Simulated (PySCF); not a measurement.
# C4H11NSi: what the fields show

```xyz
17

C     3.0760   -0.3619   -0.4621
C     2.0938   -0.6160    0.3836
C     0.6527   -0.6435    0.0262
Si   -0.2497    0.8910    0.7184
N    -1.7987    0.9541   -0.0309
C    -2.7400   -0.1417   -0.0706
H     4.1067   -0.3316   -0.1519
H     2.8863   -0.1752   -1.5068
H     2.3158   -0.7970    1.4278
H     0.2001   -1.5483    0.4361
H     0.5390   -0.6747   -1.0577
H    -0.2535    0.7907    2.1911
H     0.3956    2.1348    0.2990
H    -2.2776    1.8414    0.0072
H    -3.4182   -0.0202   -0.9178
H    -2.1942   -1.0736   -0.1962
H    -3.3410   -0.2162    0.8430
```

Geometry: GFN2-xTB.

These are results of PySCF 2.14.0, PBE0/pcSseg-1, SCF density, gas phase, non-relativistic, not measurements.

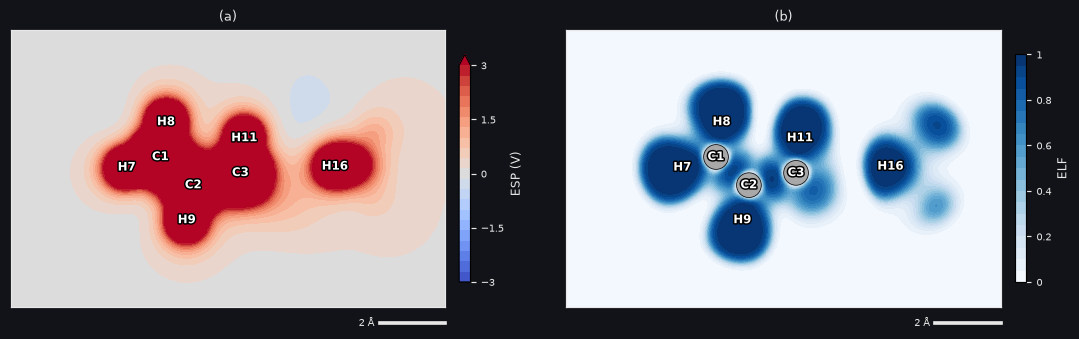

Figure 1. (a) molecular electrostatic potential; (b) ELF on the plane of atoms C1, C2 and H9. Grey discs cover the atomic cores in the ELF map.

Question: What does the map show?

Answer: Atoms in the plane: C and H.
C–C (1.32 Å): the ELF peaks at about 0.90 between the atoms: a short, multiple covalent bond.
C–C (1.48 Å): the ELF peaks at about 0.95 between the atoms: a covalent bond.
C–H (1.08 Å): the ELF climbs to about 1 towards the hydrogen, as it does in any bond to H (a covalent bond by its length).
The potential has no marked negative region in this plane.

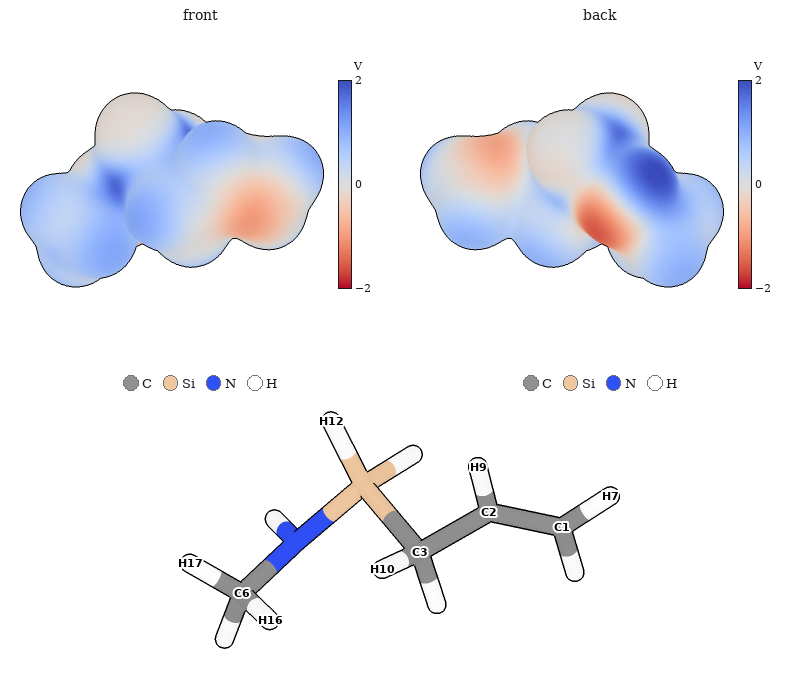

Figure 2. The molecular electrostatic potential painted on the density surface at 0.004 e/bohr³, seen from the front and from behind; the colour scale runs from red (negative) to blue (positive). The bare structure is drawn below in the same view.

Question: Describe the electrostatic potential map.

Answer: The most negative region (about −1.5 V, or −35 kcal/mol for a unit charge) lies over N5, the most positive (about +1.9 V, or +44 kcal/mol for a unit charge) over H14. N5 is a likely acceptor of a hydrogen bond.

Run time: the PBE0/pcSseg-1 NMR shielding run behind this (17 atoms in its input) needed 30 s (wall time) on one thread of Arm Neoverse V1, with a peak memory of 0.74 GiB. The host was shared with other jobs, which can slow a run.
